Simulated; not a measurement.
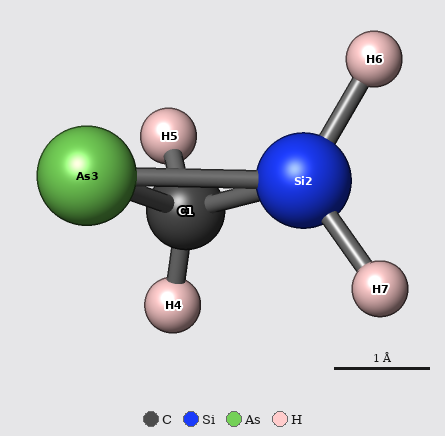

The starting structure (ball-and-stick view, seen at a tilt; atoms are numbered from 1 in the order of the input). Bond lengths as drawn: As–C 2.05 Å, As–Si 2.32 Å, C–H 1.08 to 1.09 Å, C–Si 1.84 Å and H–Si 1.48 Å.

# CH₄AsSi: geometry relaxation

CH₄AsSi, multiplicity 2, computed with wB97X-V/def2-SVP, UKS.

Figures and captions count atoms from 1; the log counts them from 0 in places.

## The input
```yaml
crystal:
  periodic: [false, false, false]
  atoms:
    - {symbol: C, position_ang: [-0.770300, 0.017900, -0.576000]}
    - {symbol: Si, position_ang: [0.707800, 0.663100, 0.315700]}
    - {symbol: As, position_ang: [-0.538100, -1.122700, 1.107200]}
    - {symbol: H, position_ang: [-0.667200, -0.524000, -1.509300]}
    - {symbol: H, position_ang: [-1.690700, 0.591800, -0.522300]}
    - {symbol: H, position_ang: [0.581300, 1.973900, 0.990500]}
    - {symbol: H, position_ang: [2.040800, 0.422300, -0.277100]}
basis:
  gaussian: {orbitals: def2-SVP}
relax: {}
hamiltonian: {xc: {name: wB97X-V}}
magnetization: {spin_polarized: true, initial_magnetization: 1}
```

Run as:
```bash
dft run in.yaml --threads 1 --pin off --max-ram 3480MiB --events-out events.jsonl --progress --plain --runs-dir runs
```

## The program's output
```
The last accepted step is kept in runs//last_step.txt (removed where the run ends without a failure and the disk answers)
Functional definition: wB97X-V
  name "wB97X-V"
  parameter omega = 0.3/bohr
  parameter cx = 0.167
  parameter cx1 = 0.603
  parameter cx2 = 1.194
  parameter css0 = 0.556
  parameter css1 = -0.257
  parameter cos0 = 1.219
  parameter cos1 = -1.850
  parameter b = 6.0
  parameter c = 0.01
  exchange = spin_sum(e_x_unif_sr(omega)*poly(b97_u_x, 1 - cx, cx1, cx2)) + cx*exact_x_sr(omega) + exact_x_lr(omega)
  correlation = spin_sum(e_c_pw_same_spin*poly(b97_u_same, css0, css1))
      + integral(e_c_pw_opposite_spin*poly(b97_u_opposite, cos0, cos1)) + vv10(b, c)
881 factors; integrals over basis functions are off by at most 3.7e-4 eV
294 factors; integrals over basis functions are off by at most 4.4e-7 eV
mean field evaluation 1: about -69799.6968 eV, gradient 2.0e1 eV
mean field evaluation 2: about -69800.1335 eV, gradient 1.8e1 eV
mean field evaluation 4: about -69801.8133 eV, gradient 5.5e-1 eV
mean field evaluation 8: about -69801.8236 eV, gradient 2.4e-2 eV
mean field evaluation 16: about -69801.8236 eV, gradient 7.1e-5 eV
mean field -69801.82359511 eV, -2565.1697037450 hartree, gradient 7.1e-5 eV, S^2 0.753624; 0 other end points of the search recorded, 0 dependent functions left out
the calculation of the forces begins
reference -69801.82359374 eV, -2565.1697036945 hartree; 29, 28 occupied and 55, 56 virtual orbitals, 881 factors
relax step   1: F+E_penalty+E_count = -69801.82359511 eV  Δ(F+E_penalty+E_count) = +0.000e0 eV  max|allowed force component| = 5.657e-1 eV/Å  Δτ_max = 0.0000 Å  (32 SCF iters, accepted)
these checks for a lower state are left out or cut short: starts, cluster_reference, orbital_swaps, neighbouring_geometries, increment
881 factors; integrals over basis functions are off by at most 3.8e-4 eV
294 factors; integrals over basis functions are off by at most 4.4e-7 eV
mean field -69801.83748954 eV, -2565.1702143559 hartree, gradient 2.8e-5 eV, S^2 0.753584; 0 other end points of the search recorded, 0 dependent functions left out
the calculation of the forces begins
reference -69801.83748817 eV, -2565.1702143053 hartree; 29, 28 occupied and 55, 56 virtual orbitals, 881 factors
relax step   2: F+E_penalty+E_count = -69801.83748954 eV  Δ(F+E_penalty+E_count) = -1.389e-2 eV  max|allowed force component| = 1.979e-1 eV/Å  Δτ_max = 0.0256 Å  (36 SCF iters, accepted)
these checks for a lower state are left out or cut short: starts, cluster_reference, orbital_swaps, neighbouring_geometries, increment
881 factors; integrals over basis functions are off by at most 3.8e-4 eV
294 factors; integrals over basis functions are off by at most 4.3e-7 eV
mean field -69801.83964425 eV, -2565.1702935399 hartree, gradient 2.0e-5 eV, S^2 0.753577; 0 other end points of the search recorded, 0 dependent functions left out
the calculation of the forces begins
reference -69801.83964287 eV, -2565.1702934893 hartree; 29, 28 occupied and 55, 56 virtual orbitals, 881 factors
relax step   3: F+E_penalty+E_count = -69801.83964425 eV  Δ(F+E_penalty+E_count) = -2.155e-3 eV  max|allowed force component| = 3.649e-2 eV/Å  Δτ_max = 0.0131 Å  (37 SCF iters, accepted)
these checks for a lower state are left out or cut short: starts, cluster_reference, orbital_swaps, neighbouring_geometries, increment
881 factors; integrals over basis functions are off by at most 3.8e-4 eV
294 factors; integrals over basis functions are off by at most 4.3e-7 eV
mean field evaluation 32: about -69801.8399 eV, gradient 9.5e-4 eV
mean field -69801.83994623 eV, -2565.1703046373 hartree, gradient 1.4e-5 eV, S^2 0.753580; 0 other end points of the search recorded, 0 dependent functions left out
the calculation of the forces begins
reference -69801.83994485 eV, -2565.1703045867 hartree; 29, 28 occupied and 55, 56 virtual orbitals, 881 factors
relax step   4: F+E_penalty+E_count = -69801.83994623 eV  Δ(F+E_penalty+E_count) = -3.020e-4 eV  max|allowed force component| = 4.724e-3 eV/Å  Δτ_max = 0.0111 Å  (34 SCF iters, accepted)
```

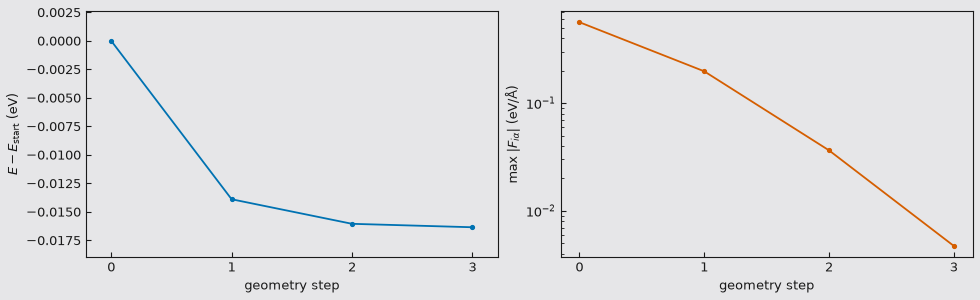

Progress of the relaxation, step by step (the first geometry is step 0 here and step 1 in the log).

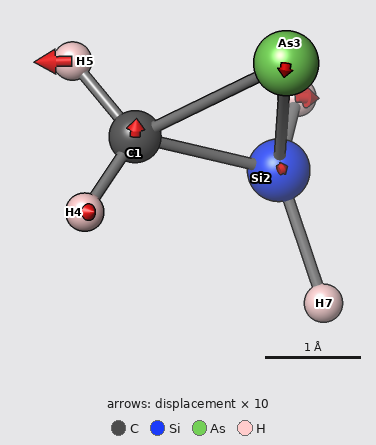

The starting structure with the displacements as red arrows, magnified 10 times (ball-and-stick view, seen at a tilt). The two geometries are laid on each other by the best rigid fit. The largest move after the best rigid fit is that of H5, 0.042 Å. By element the largest moves are H 0.042 Å, C 0.021 Å, As 0.017 Å, Si 0.012 Å. Among the contacts that change: C1–As3 2.046 → 2.026 Å, C1–Si2 1.843 → 1.858 Å, C1–H4 1.084 → 1.099 Å, C1–H5 1.086 → 1.099 Å. Among the angles that change: As3–C1–H5 110.5° → 113.6°. Over 3 geometry steps the energy falls by 0.016 eV. The largest force component goes from 0.57 to 0.0047 eV/Å. (Atoms are counted from 1 in the order of the input.)

```
881 factors; integrals over basis functions are off by at most 3.8e-4 eV
294 factors; integrals over basis functions are off by at most 4.3e-7 eV
mean field -69801.83994623 eV, -2565.1703046373 hartree, gradient 1.4e-5 eV, S^2 0.753580; 1 other end points of the search recorded, 0 dependent functions left out
the calculation of the forces begins
reference -69801.83994485 eV, -2565.1703045867 hartree; 29, 28 occupied and 55, 56 virtual orbitals, 881 factors
Total energy: -69801.83994485 eV, -2565.1703045867 hartree
Atom 0 at    -0.785028     0.015620    -0.561235 Å, force     0.004724     0.000998     0.003054 eV/Å
Atom 1 at     0.712156     0.666084     0.326477 Å, force    -0.001144    -0.000840    -0.000412 eV/Å
Atom 2 at    -0.527622    -1.122203     1.094751 Å, force    -0.001105     0.000510    -0.001031 eV/Å
Atom 3 at    -0.664032    -0.540567    -1.501736 Å, force     0.001222    -0.001018    -0.000006 eV/Å
Atom 4 at    -1.717414     0.597951    -0.554352 Å, force    -0.002446     0.000664    -0.000331 eV/Å
Atom 5 at     0.600823     1.980990     1.007851 Å, force    -0.000878     0.000493     0.000909 eV/Å
Atom 6 at     2.044717     0.424425    -0.283057 Å, force    -0.000372    -0.000807    -0.002183 eV/Å
Dipole moment:     0.041389     0.150533    -0.134768 e Å
```

## Trajectory as extended XYZ (Å, eV, eV/Å), 4 frames, from step=1 to step=4
```
7
Properties=species:S:1:pos:R:3:forces:R:3 step=1 energy=-69801.82359
C    -0.7703    0.0179   -0.5760    0.1197  -0.1476   0.5657
Si    0.7078    0.6631    0.3157    0.0390  -0.0550   0.1876
As   -0.5381   -1.1227    1.1072    0.0998   0.1437  -0.2228
H    -0.6672   -0.5240   -1.5093    0.0175  -0.2763  -0.4347
H    -1.6907    0.5918   -0.5223   -0.4083   0.2592  -0.1004
H     0.5813    1.9739    0.9905    0.0167   0.1042   0.0415
H     2.0408    0.4223   -0.2771    0.1156  -0.0281  -0.0370
7
Properties=species:S:1:pos:R:3:forces:R:3 step=2 energy=-69801.83749
C    -0.7786    0.0162   -0.5695   -0.0208  -0.0649   0.1979
Si    0.7075    0.6654    0.3219    0.1026   0.0001   0.0596
As   -0.5231   -1.1274    1.0959   -0.0101   0.0632  -0.0822
H    -0.6747   -0.5422   -1.5056    0.0108  -0.0473  -0.1236
H    -1.7021    0.6065   -0.5399   -0.1094   0.0284  -0.0442
H     0.5897    1.9810    0.9985   -0.0041   0.0212   0.0070
H     2.0449    0.4226   -0.2726    0.0310  -0.0008  -0.0145
7
Properties=species:S:1:pos:R:3:forces:R:3 step=3 energy=-69801.83964
C    -0.7829    0.0141   -0.5639   -0.0349   0.0016   0.0078
Si    0.7118    0.6651    0.3250    0.0365   0.0184   0.0088
As   -0.5247   -1.1244    1.0929   -0.0085  -0.0023  -0.0048
H    -0.6724   -0.5403   -1.5069    0.0022   0.0078   0.0115
H    -1.7131    0.6015   -0.5450    0.0178  -0.0195  -0.0184
H     0.5949    1.9831    1.0001    0.0008  -0.0067   0.0017
H     2.0500    0.4232   -0.2734   -0.0139   0.0007  -0.0066
7
Properties=species:S:1:pos:R:3:forces:R:3 step=4 energy=-69801.83995
C    -0.7850    0.0156   -0.5612    0.0047   0.0010   0.0031
Si    0.7122    0.6661    0.3265   -0.0011  -0.0008  -0.0004
As   -0.5276   -1.1222    1.0948   -0.0011   0.0005  -0.0010
H    -0.6640   -0.5406   -1.5017    0.0012  -0.0010   0.0000
H    -1.7174    0.5980   -0.5544   -0.0024   0.0007  -0.0003
H     0.6008    1.9810    1.0079   -0.0009   0.0005   0.0009
H     2.0447    0.4244   -0.2831   -0.0004  -0.0008  -0.0022
```

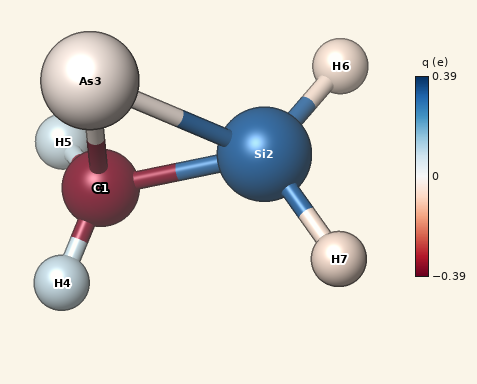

Mulliken charges, as the colour of each atom (ball-and-stick view, seen at a tilt; atoms are numbered from 1 in the order of the input). By element: C −0.37, Si +0.32, As −0.03 and H −0.06 to +0.10 e.

## Summary

```csv
quantity,value
outcome,converged
total energy,−2565.170305 hartree
basis functions,84
largest force,0.006 eV/Å
⟨S²⟩,0.754
SCF solution under orbital rotations,stable
dipole moment,0.99 D
hardware,"1 thread of Arm Neoverse V2, 112 GiB of memory available, shared host"
wall time,77 s
peak memory,0.37 GiB
```
